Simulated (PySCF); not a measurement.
# C5H5FSi: what the fields show

Input

```
{"job": {"kind": "nmr", "xc": "PBE0", "basis": "pcSseg-1"}, "charge": 0, "multiplicity": 1}
C      3.013881     0.809668     1.680294
C      2.428063     0.399174     0.714995
Si     1.533290    -0.250862    -0.765972
F      1.938003     0.689343    -2.015803
C     -0.278727    -0.083751    -0.494860
C     -1.465713     0.011134    -0.310254
C     -2.888612     0.128762    -0.095156
H      3.527670     1.176012     2.522258
H      1.958481    -1.592252    -1.142318
H     -3.085157     0.445256     0.929095
H     -3.371441    -0.833155    -0.267717
H     -3.308539     0.864704    -0.780589
```

Command:

```sh
OMP_NUM_THREADS=1 python probes_run.py task.json out
```

Geometry: GFN2-xTB.

Method: PySCF, PBE0/pcSseg-1, SCF density, gas phase, non-relativistic.

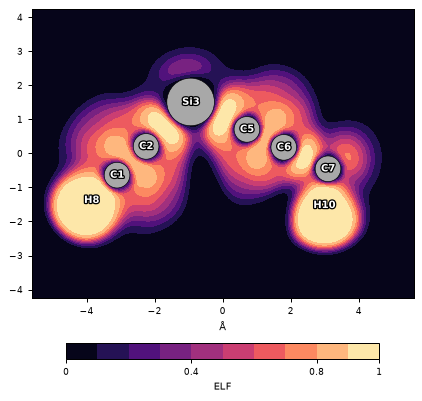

Figure 1. Electron localisation function on the plane of atoms C2, Si3 and C5. Grey discs cover the atomic cores.

**Describe what can be read from this map.**

The plane passes through C, Si and H nuclei. C–C (1.20 Å): the ELF peaks at about 0.85 between the atoms (a multiple bond). C–Si (1.84 Å): the ELF peaks at about 0.95 between the atoms, as expected for a shared electron pair. C–H (1.05 Å): the ELF climbs to about 1 towards the hydrogen, as it does in any bond to H: an ordinary covalent bond to hydrogen.

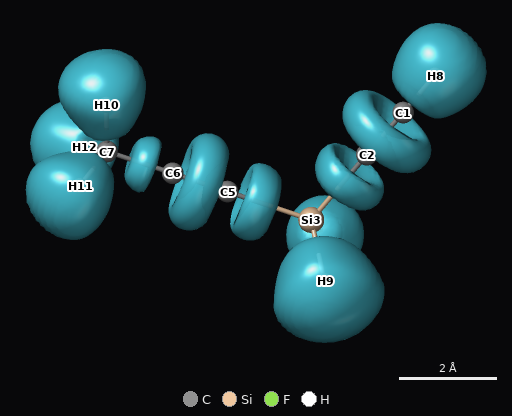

Figure 2. Isosurface of the ELF at 0.75 (cyan), seen at a tilt. Only the valence region is drawn (cores and ρ < 0.01 e/Å³ removed).

**Identify the bonds, lone pairs and shells in this picture.**

At this value the surface marks out three regions between bonded C–C atoms (shared pairs), two regions between bonded C–Si atoms (shared pairs), five regions around hydrogen nuclei and one region wrapped around F (its lone pairs, merged into a ring or cap).


 Si–F (1.62 Å): the ELF peaks at about 0.85 in the valence shell of F, 0.6 Å from its nucleus, and is about 0.55 at the midpoint.

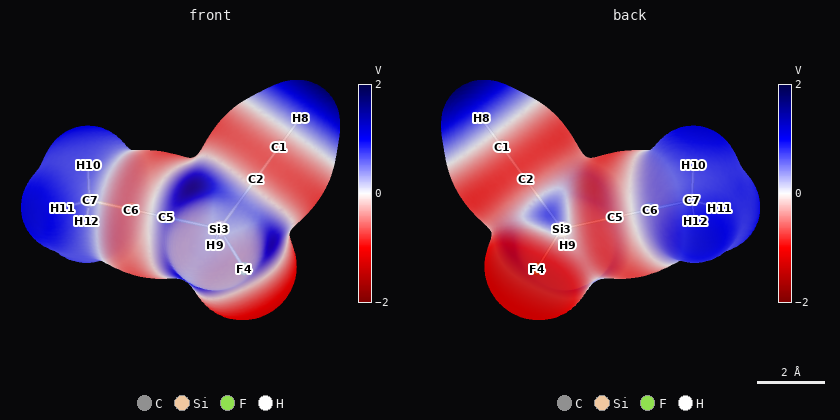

Figure 3. The molecular electrostatic potential painted on the density surface at 0.002 e/bohr³, seen from the front and from behind; red is negative and blue positive.

**Describe the electrostatic potential map.**

The most negative region (about −1.3 V) lies over F4, the most positive (about +1.7 V) over H8.

**What dipole moment does the calculation give?**

Its dipole moment is 2.88 D.

The PBE0/pcSseg-1 NMR shielding run behind this (12 atoms in its input) needed 38 s (wall time) on one thread of Arm Neoverse N1, with a peak memory of 0.7 GiB. The host was shared with other jobs, which can slow a run.
